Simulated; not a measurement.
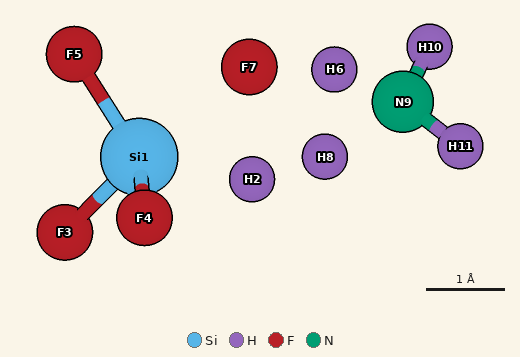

Figure 1. The starting structure (ball-and-stick view, seen at a tilt; atoms are numbered from 1 in the order of the input). Bond lengths as drawn: F–Si 1.58 to 1.60 Å and H–N 1.01 Å.

SiNH5F4: molecular dynamics (part 1 of 2)

- system: SiNH5F4
- method: UKS r2SCANh/STO-3G

It belongs to a series of runs on one base structure; here: dynamics from the start. Figures and captions count atoms from 1; the log counts them from 0 in places.

### Input
```yaml
crystal:
  periodic: [false, false, false]
  atoms:
    - { symbol: Si, position_ang: [-0.6656, 1.0721, -1.0474] }
    - { symbol: H, position_ang: [-0.8177, -0.6409, -0.3169] }
    - { symbol: F, position_ang: [-1.9998, 0.9278, -1.9198] }
    - { symbol: F, position_ang: [-1.1064, 2.2378, -0.0772] }
    - { symbol: F, position_ang: [0.3624, 1.3589, -2.2077] }
    - { symbol: H, position_ang: [1.0865, -0.0694, 0.7848] }
    - { symbol: F, position_ang: [0.9507, 0.9276, 0.1193] }
    - { symbol: H, position_ang: [-0.31, -1.1576, 0.3529] }
    - { symbol: "N", position_ang: [0.7195, -1.2841, 1.1989] }
    - { symbol: H, position_ang: [1.3474, -2.0309, 0.9506] }
    - { symbol: H, position_ang: [0.4332, -1.3413, 2.1624] }
magnetization:
  spin_polarized: true
basis:
  gaussian: { orbitals: STO-3G }
hamiltonian:
  xc: r2scanh
md:
  timestep: 0.5
  n_steps: 107
  ensemble: nve
  temperature: 300.0
  initial_velocities: maxwell_boltzmann
  seed: 815379
```

Run on 1 thread of Arm Neoverse N1, 16 GiB of memory available, shared host.

Run as:
```bash
dft run input.yaml --threads 1 --pin off --max-ram 2048MiB --backend cpu --events-out ev --progress --plain --runs-dir out
```

### The program's output
```
Engine: dft, aarch64-unknown-linux-gnu
Functional definition: r2SCANh
  parameter a = 0.1
  parameter k0 = 0.174
  parameter k1 = 0.065
  parameter a1 = 4.9479
  exchange = (1 - a)*r2scan_x(k0 = k0, k1 = k1, a1 = a1) + a*exact_x
  correlation = r2scan_c
575 factors; integrals over basis functions are off by at most 9.5e-6 eV
mean field evaluation 1: about -20038.5027 eV, gradient 2.2e1 eV
mean field evaluation 2: about -20038.8758 eV, gradient 2.2e1 eV
mean field evaluation 4: about -20041.9725 eV, gradient 9.7e-1 eV
mean field evaluation 8: about -20041.9039 eV, gradient 3.5e-2 eV
mean field -20041.90395311 eV, -736.5263853865 hartree, gradient 9.3e-6 eV, S^2 0.000000; 0 other end points of the search recorded, 0 dependent functions left out
the calculation of the forces begins
reference -20041.90395819 eV, -736.5263855732 hartree; 31, 31 occupied and 8, 8 virtual orbitals, 575 factors
md step     0: t =     0.00 fs  T =   300.0 K  F+E_penalty+E_count = -20041.90395311 eV  E_kin = 0.349002 eV  conserved = -20041.55495112 eV  (26 SCF iters)
these checks for a lower state are left out or cut short: starts, cluster_reference, orbital_swaps, neighbouring_geometries, increment
575 factors; integrals over basis functions are off by at most 8.9e-6 eV
mean field evaluation 16: about -20041.9964 eV, gradient 1.7e-3 eV
mean field -20041.92120552 eV, -736.5270194007 hartree, gradient 8.3e-6 eV, S^2 0.000000; 0 other end points of the search recorded, 0 dependent functions left out
the calculation of the forces begins
reference -20041.92121060 eV, -736.5270195875 hartree; 31, 31 occupied and 8, 8 virtual orbitals, 575 factors
md step     1: t =     0.50 fs  T =   314.2 K  F+E_penalty+E_count = -20041.92120552 eV  E_kin = 0.365466 eV  conserved = -20041.55573912 eV  (31 SCF iters)
[... from here on the SCF iterations and repeated set-up lines of each step are left out, up to the last step ...]
md step     2: t =     1.00 fs  T =   340.2 K  F+E_penalty+E_count = -20041.95224879 eV  E_kin = 0.395825 eV  conserved = -20041.55642376 eV  (31 SCF iters)
md step     3: t =     1.50 fs  T =   368.5 K  F+E_penalty+E_count = -20041.98559865 eV  E_kin = 0.428729 eV  conserved = -20041.55687014 eV  (30 SCF iters)
md step     4: t =     2.00 fs  T =   392.6 K  F+E_penalty+E_count = -20042.01372673 eV  E_kin = 0.456762 eV  conserved = -20041.55696461 eV  (31 SCF iters)
md step     5: t =     2.50 fs  T =   411.0 K  F+E_penalty+E_count = -20042.03482533 eV  E_kin = 0.478144 eV  conserved = -20041.55668143 eV  (31 SCF iters)
md step     6: t =     3.00 fs  T =   427.2 K  F+E_penalty+E_count = -20042.05310270 eV  E_kin = 0.496965 eV  conserved = -20041.55613783 eV  (30 SCF iters)
md step     7: t =     3.50 fs  T =   448.2 K  F+E_penalty+E_count = -20042.07694341 eV  E_kin = 0.521402 eV  conserved = -20041.55554104 eV  (29 SCF iters)
md step     8: t =     4.00 fs  T =   481.9 K  F+E_penalty+E_count = -20042.11568120 eV  E_kin = 0.560579 eV  conserved = -20041.55510231 eV  (29 SCF iters)
md step     9: t =     4.50 fs  T =   534.1 K  F+E_penalty+E_count = -20042.17632198 eV  E_kin = 0.621350 eV  conserved = -20041.55497224 eV  (29 SCF iters)
md step    10: t =     5.00 fs  T =   606.9 K  F+E_penalty+E_count = -20042.26122624 eV  E_kin = 0.706009 eV  conserved = -20041.55521724 eV  (29 SCF iters)
md step    11: t =     5.50 fs  T =   697.5 K  F+E_penalty+E_count = -20042.36721033 eV  E_kin = 0.811399 eV  conserved = -20041.55581100 eV  (28 SCF iters)
md step    12: t =     6.00 fs  T =   799.0 K  F+E_penalty+E_count = -20042.48621349 eV  E_kin = 0.929565 eV  conserved = -20041.55664899 eV  (28 SCF iters)
md step    13: t =     6.50 fs  T =   902.2 K  F+E_penalty+E_count = -20042.60719520 eV  E_kin = 1.049562 eV  conserved = -20041.55763297 eV  (27 SCF iters)
md step    14: t =     7.00 fs  T =   996.4 K  F+E_penalty+E_count = -20042.71795499 eV  E_kin = 1.159172 eV  conserved = -20041.55878268 eV  (27 SCF iters)
md step    15: t =     7.50 fs  T =  1070.2 K  F+E_penalty+E_count = -20042.80522093 eV  E_kin = 1.245025 eV  conserved = -20041.56019597 eV  (26 SCF iters)
md step    16: t =     8.00 fs  T =  1110.7 K  F+E_penalty+E_count = -20042.85380226 eV  E_kin = 1.292179 eV  conserved = -20041.56162320 eV  (26 SCF iters)
md step    17: t =     8.50 fs  T =  1107.7 K  F+E_penalty+E_count = -20042.85069276 eV  E_kin = 1.288624 eV  conserved = -20041.56206888 eV  (26 SCF iters)
md step    18: t =     9.00 fs  T =  1064.2 K  F+E_penalty+E_count = -20042.79860667 eV  E_kin = 1.238075 eV  conserved = -20041.56053203 eV  (25 SCF iters)
md step    19: t =     9.50 fs  T =  1005.8 K  F+E_penalty+E_count = -20042.72774539 eV  E_kin = 1.170033 eV  conserved = -20041.55771266 eV  (25 SCF iters)
md step    20: t =    10.00 fs  T =   969.7 K  F+E_penalty+E_count = -20042.68398733 eV  E_kin = 1.128071 eV  conserved = -20041.55591642 eV  (27 SCF iters)
md step    21: t =    10.50 fs  T =   979.8 K  F+E_penalty+E_count = -20042.69647226 eV  E_kin = 1.139891 eV  conserved = -20041.55658159 eV  (27 SCF iters)
md step    22: t =    11.00 fs  T =  1029.2 K  F+E_penalty+E_count = -20042.75647706 eV  E_kin = 1.197258 eV  conserved = -20041.55921917 eV  (27 SCF iters)
md step    23: t =    11.50 fs  T =  1084.5 K  F+E_penalty+E_count = -20042.82383698 eV  E_kin = 1.261680 eV  conserved = -20041.56215731 eV  (27 SCF iters)
md step    24: t =    12.00 fs  T =  1107.4 K  F+E_penalty+E_count = -20042.85191404 eV  E_kin = 1.288255 eV  conserved = -20041.56365880 eV  (27 SCF iters)
md step    25: t =    12.50 fs  T =  1075.2 K  F+E_penalty+E_count = -20042.81390738 eV  E_kin = 1.250797 eV  conserved = -20041.56311007 eV  (27 SCF iters)
md step    26: t =    13.00 fs  T =   990.4 K  F+E_penalty+E_count = -20042.71334257 eV  E_kin = 1.152171 eV  conserved = -20041.56117148 eV  (28 SCF iters)
md step    27: t =    13.50 fs  T =   874.3 K  F+E_penalty+E_count = -20042.57597109 eV  E_kin = 1.017123 eV  conserved = -20041.55884761 eV  (28 SCF iters)
md step    28: t =    14.00 fs  T =   755.1 K  F+E_penalty+E_count = -20042.43527198 eV  E_kin = 0.878469 eV  conserved = -20041.55680319 eV  (28 SCF iters)
md step    29: t =    14.50 fs  T =   658.8 K  F+E_penalty+E_count = -20042.32172586 eV  E_kin = 0.766369 eV  conserved = -20041.55535735 eV  (28 SCF iters)
md step    30: t =    15.00 fs  T =   603.8 K  F+E_penalty+E_count = -20042.25714275 eV  E_kin = 0.702479 eV  conserved = -20041.55466360 eV  (28 SCF iters)
md step    31: t =    15.50 fs  T =   599.0 K  F+E_penalty+E_count = -20042.25166182 eV  E_kin = 0.696796 eV  conserved = -20041.55486629 eV  (28 SCF iters)
md step    32: t =    16.00 fs  T =   640.8 K  F+E_penalty+E_count = -20042.30153659 eV  E_kin = 0.745478 eV  conserved = -20041.55605814 eV  (28 SCF iters)
md step    33: t =    16.50 fs  T =   713.4 K  F+E_penalty+E_count = -20042.38806956 eV  E_kin = 0.829891 eV  conserved = -20041.55817830 eV  (27 SCF iters)
md step    34: t =    17.00 fs  T =   789.6 K  F+E_penalty+E_count = -20042.47937334 eV  E_kin = 0.918576 eV  conserved = -20041.56079720 eV  (27 SCF iters)
md step    35: t =    17.50 fs  T =   838.1 K  F+E_penalty+E_count = -20042.53795446 eV  E_kin = 0.975038 eV  conserved = -20041.56291600 eV  (27 SCF iters)
md step    36: t =    18.00 fs  T =   836.9 K  F+E_penalty+E_count = -20042.53669741 eV  E_kin = 0.973599 eV  conserved = -20041.56309844 eV  (28 SCF iters)
md step    37: t =    18.50 fs  T =   790.4 K  F+E_penalty+E_count = -20042.47997720 eV  E_kin = 0.919473 eV  conserved = -20041.56050386 eV  (27 SCF iters)
md step    38: t =    19.00 fs  T =   736.4 K  F+E_penalty+E_count = -20042.41335593 eV  E_kin = 0.856701 eV  conserved = -20041.55665479 eV  (27 SCF iters)
md step    39: t =    19.50 fs  T =   724.6 K  F+E_penalty+E_count = -20042.39814906 eV  E_kin = 0.842998 eV  conserved = -20041.55515148 eV  (27 SCF iters)
md step    40: t =    20.00 fs  T =   775.3 K  F+E_penalty+E_count = -20042.45938107 eV  E_kin = 0.901985 eV  conserved = -20041.55739598 eV  (27 SCF iters)
md step    41: t =    20.50 fs  T =   863.6 K  F+E_penalty+E_count = -20042.56548779 eV  E_kin = 1.004715 eV  conserved = -20041.56077284 eV  (27 SCF iters)
md step    42: t =    21.00 fs  T =   945.5 K  F+E_penalty+E_count = -20042.66293304 eV  E_kin = 1.099990 eV  conserved = -20041.56294303 eV  (28 SCF iters)
md step    43: t =    21.50 fs  T =   986.8 K  F+E_penalty+E_count = -20042.71177543 eV  E_kin = 1.147999 eV  conserved = -20041.56377595 eV  (27 SCF iters)
md step    44: t =    22.00 fs  T =   970.6 K  F+E_penalty+E_count = -20042.69259942 eV  E_kin = 1.129148 eV  conserved = -20041.56345115 eV  (28 SCF iters)
md step    45: t =    22.50 fs  T =   896.9 K  F+E_penalty+E_count = -20042.60535615 eV  E_kin = 1.043389 eV  conserved = -20041.56196682 eV  (28 SCF iters)
md step    46: t =    23.00 fs  T =   781.7 K  F+E_penalty+E_count = -20042.46900611 eV  E_kin = 0.909350 eV  conserved = -20041.55965583 eV  (28 SCF iters)
md step    47: t =    23.50 fs  T =   652.8 K  F+E_penalty+E_count = -20042.31651292 eV  E_kin = 0.759410 eV  conserved = -20041.55710279 eV  (28 SCF iters)
md step    48: t =    24.00 fs  T =   542.4 K  F+E_penalty+E_count = -20042.18589811 eV  E_kin = 0.631041 eV  conserved = -20041.55485708 eV  (28 SCF iters)
md step    49: t =    24.50 fs  T =   479.5 K  F+E_penalty+E_count = -20042.11121121 eV  E_kin = 0.557790 eV  conserved = -20041.55342076 eV  (29 SCF iters)
md step    50: t =    25.00 fs  T =   482.1 K  F+E_penalty+E_count = -20042.11412860 eV  E_kin = 0.560825 eV  conserved = -20041.55330312 eV  (27 SCF iters)
md step    51: t =    25.50 fs  T =   551.1 K  F+E_penalty+E_count = -20042.19596821 eV  E_kin = 0.641097 eV  conserved = -20041.55487161 eV  (28 SCF iters)
md step    52: t =    26.00 fs  T =   665.9 K  F+E_penalty+E_count = -20042.33264879 eV  E_kin = 0.774647 eV  conserved = -20041.55800150 eV  (28 SCF iters)
md step    53: t =    26.50 fs  T =   787.3 K  F+E_penalty+E_count = -20042.47764536 eV  E_kin = 0.915869 eV  conserved = -20041.56177601 eV  (27 SCF iters)
md step    54: t =    27.00 fs  T =   870.6 K  F+E_penalty+E_count = -20042.57716632 eV  E_kin = 1.012749 eV  conserved = -20041.56441709 eV  (28 SCF iters)
md step    55: t =    27.50 fs  T =   888.7 K  F+E_penalty+E_count = -20042.59769335 eV  E_kin = 1.033889 eV  conserved = -20041.56380443 eV  (28 SCF iters)
md step    56: t =    28.00 fs  T =   857.0 K  F+E_penalty+E_count = -20042.55629154 eV  E_kin = 0.997038 eV  conserved = -20041.55925351 eV  (27 SCF iters)
md step    57: t =    28.50 fs  T =   835.0 K  F+E_penalty+E_count = -20042.52559458 eV  E_kin = 0.971369 eV  conserved = -20041.55422545 eV  (26 SCF iters)
md step    58: t =    29.00 fs  T =   880.5 K  F+E_penalty+E_count = -20042.57911151 eV  E_kin = 1.024360 eV  conserved = -20041.55475169 eV  (27 SCF iters)
md step    59: t =    29.50 fs  T =   985.2 K  F+E_penalty+E_count = -20042.70745093 eV  E_kin = 1.146158 eV  conserved = -20041.56129310 eV  (27 SCF iters)
md step    60: t =    30.00 fs  T =  1071.1 K  F+E_penalty+E_count = -20042.81343525 eV  E_kin = 1.246023 eV  conserved = -20041.56741218 eV  (27 SCF iters)
md step    61: t =    30.50 fs  T =  1060.4 K  F+E_penalty+E_count = -20042.80195585 eV  E_kin = 1.233632 eV  conserved = -20041.56832412 eV  (27 SCF iters)
md step    62: t =    31.00 fs  T =   935.6 K  F+E_penalty+E_count = -20042.65281118 eV  E_kin = 1.088415 eV  conserved = -20041.56439660 eV  (28 SCF iters)
md step    63: t =    31.50 fs  T =   741.6 K  F+E_penalty+E_count = -20042.42097714 eV  E_kin = 0.862679 eV  conserved = -20041.55829798 eV  (27 SCF iters)
md step    64: t =    32.00 fs  T =   554.1 K  F+E_penalty+E_count = -20042.19750737 eV  E_kin = 0.644618 eV  conserved = -20041.55288979 eV  (27 SCF iters)
md step    65: t =    32.50 fs  T =   442.0 K  F+E_penalty+E_count = -20042.06458700 eV  E_kin = 0.514231 eV  conserved = -20041.55035579 eV  (27 SCF iters)
md step    66: t =    33.00 fs  T =   438.8 K  F+E_penalty+E_count = -20042.06164983 eV  E_kin = 0.510520 eV  conserved = -20041.55112989 eV  (27 SCF iters)
md step    67: t =    33.50 fs  T =   536.3 K  F+E_penalty+E_count = -20042.17781970 eV  E_kin = 0.623928 eV  conserved = -20041.55389129 eV  (28 SCF iters)
md step    68: t =    34.00 fs  T =   698.8 K  F+E_penalty+E_count = -20042.37010041 eV  E_kin = 0.812969 eV  conserved = -20041.55713187 eV  (27 SCF iters)
md step    69: t =    34.50 fs  T =   881.6 K  F+E_penalty+E_count = -20042.58588092 eV  E_kin = 1.025576 eV  conserved = -20041.56030524 eV  (28 SCF iters)
md step    70: t =    35.00 fs  T =  1040.0 K  F+E_penalty+E_count = -20042.77329312 eV  E_kin = 1.209859 eV  conserved = -20041.56343435 eV  (27 SCF iters)
md step    71: t =    35.50 fs  T =  1132.2 K  F+E_penalty+E_count = -20042.88340648 eV  E_kin = 1.317179 eV  conserved = -20041.56622735 eV  (27 SCF iters)
md step    72: t =    36.00 fs  T =  1125.4 K  F+E_penalty+E_count = -20042.87674192 eV  E_kin = 1.309272 eV  conserved = -20041.56746973 eV  (26 SCF iters)
md step    73: t =    36.50 fs  T =  1011.9 K  F+E_penalty+E_count = -20042.74243457 eV  E_kin = 1.177179 eV  conserved = -20041.56525558 eV  (27 SCF iters)
md step    74: t =    37.00 fs  T =   830.5 K  F+E_penalty+E_count = -20042.52495871 eV  E_kin = 0.966134 eV  conserved = -20041.55882440 eV  (26 SCF iters)
md step    75: t =    37.50 fs  T =   668.5 K  F+E_penalty+E_count = -20042.32935072 eV  E_kin = 0.777718 eV  conserved = -20041.55163302 eV  (27 SCF iters)
md step    76: t =    38.00 fs  T =   615.1 K  F+E_penalty+E_count = -20042.26560172 eV  E_kin = 0.715570 eV  conserved = -20041.55003205 eV  (27 SCF iters)
md step    77: t =    38.50 fs  T =   690.8 K  F+E_penalty+E_count = -20042.35883413 eV  E_kin = 0.803596 eV  conserved = -20041.55523800 eV  (25 SCF iters)
md step    78: t =    39.00 fs  T =   834.1 K  F+E_penalty+E_count = -20042.53212805 eV  E_kin = 0.970368 eV  conserved = -20041.56176032 eV  (27 SCF iters)
md step    79: t =    39.50 fs  T =   960.1 K  F+E_penalty+E_count = -20042.68219589 eV  E_kin = 1.116897 eV  conserved = -20041.56529911 eV  (27 SCF iters)
md step    80: t =    40.00 fs  T =  1014.0 K  F+E_penalty+E_count = -20042.74553641 eV  E_kin = 1.179662 eV  conserved = -20041.56587461 eV  (27 SCF iters)
md step    81: t =    40.50 fs  T =   980.4 K  F+E_penalty+E_count = -20042.70534826 eV  E_kin = 1.140496 eV  conserved = -20041.56485204 eV  (27 SCF iters)
md step    82: t =    41.00 fs  T =   869.7 K  F+E_penalty+E_count = -20042.57445657 eV  E_kin = 1.011773 eV  conserved = -20041.56268399 eV  (27 SCF iters)
md step    83: t =    41.50 fs  T =   712.4 K  F+E_penalty+E_count = -20042.38774280 eV  E_kin = 0.828714 eV  conserved = -20041.55902923 eV  (27 SCF iters)
md step    84: t =    42.00 fs  T =   558.6 K  F+E_penalty+E_count = -20042.20411228 eV  E_kin = 0.649826 eV  conserved = -20041.55428599 eV  (28 SCF iters)
md step    85: t =    42.50 fs  T =   469.2 K  F+E_penalty+E_count = -20042.09662973 eV  E_kin = 0.545783 eV  conserved = -20041.55084636 eV  (27 SCF iters)
md step    86: t =    43.00 fs  T =   485.6 K  F+E_penalty+E_count = -20042.11625789 eV  E_kin = 0.564935 eV  conserved = -20041.55132241 eV  (28 SCF iters)
md step    87: t =    43.50 fs  T =   601.6 K  F+E_penalty+E_count = -20042.25518962 eV  E_kin = 0.699857 eV  conserved = -20041.55533261 eV  (28 SCF iters)
md step    88: t =    44.00 fs  T =   766.7 K  F+E_penalty+E_count = -20042.45205415 eV  E_kin = 0.891926 eV  conserved = -20041.56012777 eV  (27 SCF iters)
md step    89: t =    44.50 fs  T =   917.5 K  F+E_penalty+E_count = -20042.63120692 eV  E_kin = 1.067415 eV  conserved = -20041.56379178 eV  (26 SCF iters)
md step    90: t =    45.00 fs  T =  1003.9 K  F+E_penalty+E_count = -20042.73368189 eV  E_kin = 1.167850 eV  conserved = -20041.56583236 eV  (27 SCF iters)
md step    91: t =    45.50 fs  T =  1000.1 K  F+E_penalty+E_count = -20042.72905716 eV  E_kin = 1.163496 eV  conserved = -20041.56556084 eV  (27 SCF iters)
md step    92: t =    46.00 fs  T =   916.1 K  F+E_penalty+E_count = -20042.62743933 eV  E_kin = 1.065733 eV  conserved = -20041.56170588 eV  (27 SCF iters)
md step    93: t =    46.50 fs  T =   807.7 K  F+E_penalty+E_count = -20042.49452849 eV  E_kin = 0.939583 eV  conserved = -20041.55494558 eV  (27 SCF iters)
md step    94: t =    47.00 fs  T =   760.1 K  F+E_penalty+E_count = -20042.43460851 eV  E_kin = 0.884262 eV  conserved = -20041.55034684 eV  (27 SCF iters)
md step    95: t =    47.50 fs  T =   827.0 K  F+E_penalty+E_count = -20042.51490838 eV  E_kin = 0.962035 eV  conserved = -20041.55287358 eV  (27 SCF iters)
md step    96: t =    48.00 fs  T =   978.2 K  F+E_penalty+E_count = -20042.69797161 eV  E_kin = 1.137950 eV  conserved = -20041.56002175 eV  (25 SCF iters)
md step    97: t =    48.50 fs  T =  1126.8 K  F+E_penalty+E_count = -20042.87612950 eV  E_kin = 1.310798 eV  conserved = -20041.56533136 eV  (27 SCF iters)
md step    98: t =    49.00 fs  T =  1200.7 K  F+E_penalty+E_count = -20042.96309201 eV  E_kin = 1.396854 eV  conserved = -20041.56623830 eV  (27 SCF iters)
md step    99: t =    49.50 fs  T =  1179.8 K  F+E_penalty+E_count = -20042.93674451 eV  E_kin = 1.372502 eV  conserved = -20041.56424217 eV  (27 SCF iters)
md step   100: t =    50.00 fs  T =  1083.8 K  F+E_penalty+E_count = -20042.82224914 eV  E_kin = 1.260787 eV  conserved = -20041.56146192 eV  (27 SCF iters)
md step   101: t =    50.50 fs  T =   947.6 K  F+E_penalty+E_count = -20042.66134932 eV  E_kin = 1.102366 eV  conserved = -20041.55898327 eV  (28 SCF iters)
md step   102: t =    51.00 fs  T =   806.0 K  F+E_penalty+E_count = -20042.49460892 eV  E_kin = 0.937687 eV  conserved = -20041.55692241 eV  (28 SCF iters)
md step   103: t =    51.50 fs  T =   690.1 K  F+E_penalty+E_count = -20042.35782220 eV  E_kin = 0.802829 eV  conserved = -20041.55499327 eV  (27 SCF iters)
md step   104: t =    52.00 fs  T =   628.9 K  F+E_penalty+E_count = -20042.28476002 eV  E_kin = 0.731667 eV  conserved = -20041.55309338 eV  (27 SCF iters)
md step   105: t =    52.50 fs  T =   648.9 K  F+E_penalty+E_count = -20042.30692306 eV  E_kin = 0.754941 eV  conserved = -20041.55198243 eV  (27 SCF iters)
md step   106: t =    53.00 fs  T =   763.0 K  F+E_penalty+E_count = -20042.44089820 eV  E_kin = 0.887571 eV  conserved = -20041.55332675 eV  (27 SCF iters)
these checks for a lower state are left out or cut short: starts, cluster_reference, orbital_swaps, neighbouring_geometries, increment
576 factors; integrals over basis functions are off by at most 1.3e-5 eV
mean field -20042.66448711 eV, -736.5543344955 hartree, gradient 1.5e-5 eV, S^2 0.000000; 0 other end points of the search recorded, 0 dependent functions left out
the calculation of the forces begins
reference -20042.66449223 eV, -736.5543346837 hartree; 31, 31 occupied and 8, 8 virtual orbitals, 576 factors
576 factors; integrals over basis functions are off by at most 1.3e-5 eV
mean field -20042.66448711 eV, -736.5543344955 hartree, gradient 1.5e-5 eV, S^2 0.000000; 1 other end points of the search recorded, 0 dependent functions left out
the calculation of the forces begins
reference -20042.66449223 eV, -736.5543346837 hartree; 31, 31 occupied and 8, 8 virtual orbitals, 576 factors
md step   107: t =    53.50 fs  T =   951.0 K  F+E_penalty+E_count = -20042.66448711 eV  E_kin = 1.106356 eV  conserved = -20041.55813093 eV  (26 SCF iters)
```

Run time: the r2SCANh/STO-3G dynamics run behind this (11 atoms in its input) took 22 min of wall time on one thread of Arm Neoverse N1. The machine was shared, and the program was a development build.
